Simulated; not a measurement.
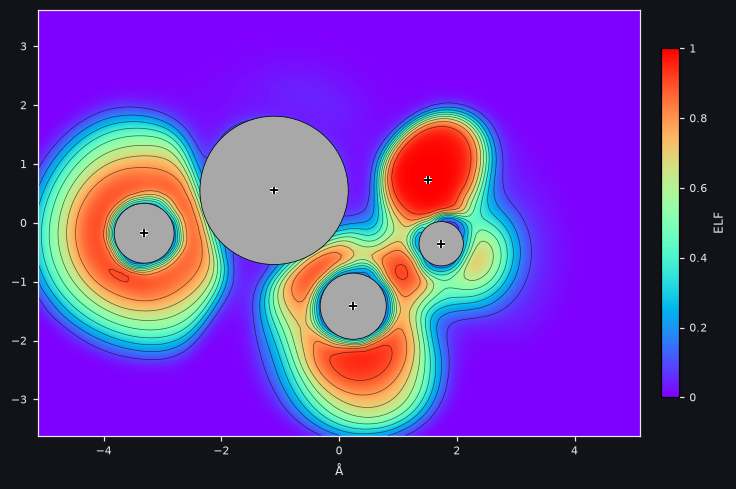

The electron localisation function on a plane through atoms (crosses mark nuclei in the plane; grey discs cover the cores).

Method: isolated molecule in a Gaussian basis; Kohn-Sham density functional theory, functional PBE0.

Candidates:
A. Cl₃GeH₃OSi
B. CH₃Cl₃SZr
C. C₃H₁₁AlOS

Which candidate gave the map?

Answer. Candidate B: CH₃Cl₃SZr on the plane of atoms Cl3, Zr6 and H9, which holds C, Cl, S, Zr and H. Zr6···H9 (2.62 Å): the ELF dips to about 0 between them. C–S (1.83 Å): the ELF peaks at about 0.90 between the atoms; localised, covalent bonding.

Run times: 3 timed runs behind this (inputs of 9 to 17 atoms) took 11 to 12 s of wall time each, on 2 threads of Arm Neoverse V2. The hosts were shared with other jobs. The program was a development build.
